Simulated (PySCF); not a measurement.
# Run report: C$_{4}$H$_{6}$O$_{2}$, NMR shielding calculation

- system: C$_{4}$H$_{6}$O$_{2}$
- method: GIAO PBE0/def2-SVP NMR shielding, non-relativistic, gas phase (PySCF 2.14.0)

The geometry comes from this level: GFN2-xTB. Figures and captions count atoms from 1; the log counts them from 0 in places.

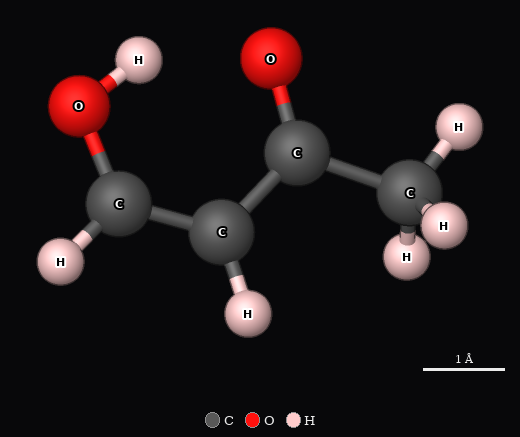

Figure 1. The input geometry (ball-and-stick view, seen at a tilt).

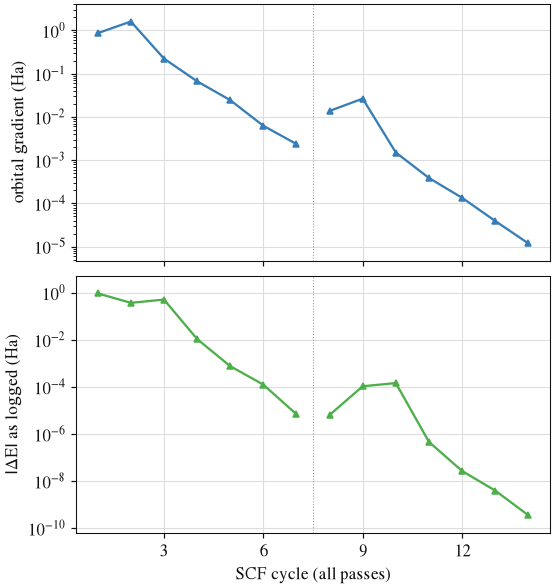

Figure 2. Convergence of the self-consistent field: orbital gradient and size of the energy change against the SCF cycle. The dotted line marks the change from a coarse to the final integration grid. The first 7 cycles use a coarse grid, the final grid takes over at cycle 8, and the field converges after 14 cycles in all.

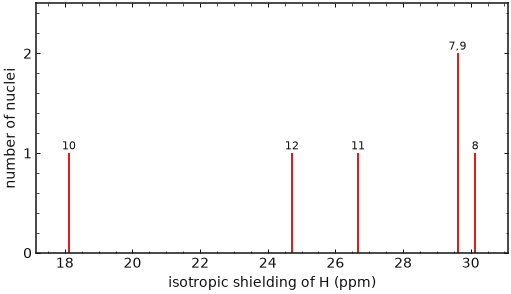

Figure 3. Isotropic shieldings of the hydrogen nuclei in this fixed geometry, labelled by atom number; shielding grows to the right, so chemical shift grows to the left. The least shielded is H10 (18.1 ppm), the most shielded H8 (30.1 ppm).

The input and output of the run follow.

### Input file
```
{"job": {"kind": "nmr", "xc": "PBE0", "basis": "def2-SVP", "pop": false}, "charge": 0, "multiplicity": 1}
C     -1.771266    -0.601293     0.209918
C     -0.441836     0.084431     0.374163
O     -0.213763     0.831586     1.324158
C      0.547785    -0.185118    -0.647050
C      1.771264     0.387918    -0.582500
O      2.163307     1.206597     0.368730
H     -1.627663    -1.679939     0.201353
H     -2.436495    -0.327924     1.024309
H     -2.216775    -0.312311    -0.739895
H      1.396754     1.305960     1.001327
H      0.297998    -0.846897    -1.457358
H      2.530066     0.202937    -1.335733
```

The first line tells a small driver script what to run in PySCF; the rest is the geometry in Å.

Run as:
```bash
OMP_NUM_THREADS=1 python <driver script> task.json out
```

### Log
```
coarse grid: 10240 points
cycle   1  E = -305.7050096759  dE =  9.251e-01  |g| = 8.637e-01  |ddm| = 3.628e+00
cycle   2  E = -305.3381159115  dE =  3.669e-01  |g| = 1.604e+00  |ddm| = 2.592e+00
cycle   3  E = -305.8433211328  dE = -5.052e-01  |g| = 2.230e-01  |ddm| = 2.036e+00
cycle   4  E = -305.8540120381  dE = -1.069e-02  |g| = 6.663e-02  |ddm| = 2.555e-01
cycle   5  E = -305.8547629327  dE = -7.509e-04  |g| = 2.441e-02  |ddm| = 6.241e-02
cycle   6  E = -305.8548863837  dE = -1.235e-04  |g| = 6.231e-03  |ddm| = 2.401e-02
cycle   7  E = -305.8548931813  dE = -6.798e-06  |g| = 2.357e-03  |ddm| = 7.036e-03
final grid: 99480 points
cycle   8  E = -305.9079786795  dE = -6.346e-06  |g| = 1.375e-02  |ddm| = 2.950e-02
cycle   9  E = -305.9078733794  dE =  1.053e-04  |g| = 2.642e-02  |ddm| = 3.429e-02
cycle  10  E = -305.9080170749  dE = -1.437e-04  |g| = 1.501e-03  |ddm| = 2.429e-02
cycle  11  E = -305.9080175320  dE = -4.571e-07  |g| = 3.867e-04  |ddm| = 1.649e-03
cycle  12  E = -305.9080175586  dE = -2.662e-08  |g| = 1.347e-04  |ddm| = 4.414e-04
cycle  13  E = -305.9080175625  dE = -3.919e-09  |g| = 3.926e-05  |ddm| = 1.638e-04
cycle  14  E = -305.9080175629  dE = -3.505e-10  |g| = 1.189e-05  |ddm| = 5.167e-05
converged SCF energy = -305.9080175629

GIAO shielding tensors (ppm)
atom      isotropic    diamagn.    paramagn.     s11        s22        s33       span
  0 C      167.161     249.683     -82.522    147.610    155.049    198.823     51.212
  1 C       -2.204     253.322    -255.526    -68.446    -53.402    115.236    183.682
  2 O     -147.288     396.882    -544.170   -534.444   -259.508    352.088    886.532
  3 C       96.360     261.099    -164.740     -2.666    126.940    164.806    167.472
  4 C       32.438     251.539    -219.101    -63.285     36.625    123.975    187.260
  5 O      182.099     391.989    -209.890     30.791    158.299    357.207    326.416
  6 H       29.611      30.322      -0.711     26.635     29.003     33.195      6.559
  7 H       30.134      29.350       0.784     27.027     28.542     34.833      7.806
  8 H       29.612      30.289      -0.677     26.627     29.021     33.188      6.562
  9 H       18.122      33.009     -14.887      6.093     17.652     30.620     24.527
 10 H       26.670      35.038      -8.368     23.705     26.006     30.297      6.592
 11 H       24.714      29.341      -4.627     21.936     24.963     27.242      5.306
```

### Key numbers

- outcome: converged
- total energy: −305.908018 hartree
- HOMO: −7.14 eV
- LUMO: −1.19 eV
- dipole moment: 2.65 D
- isotropic shielding, C: −2.2 to 167.2 ppm
- isotropic shielding, O: −147.3 to 182.1 ppm
- isotropic shielding, H: 18.1 to 30.1 ppm
- hardware: 1 CPU thread, shared host
- wall time: 7 s
- peak memory: 0.55 GiB

Hardware: one thread of Intel Xeon Platinum 8581C. The machine was shared with other jobs.
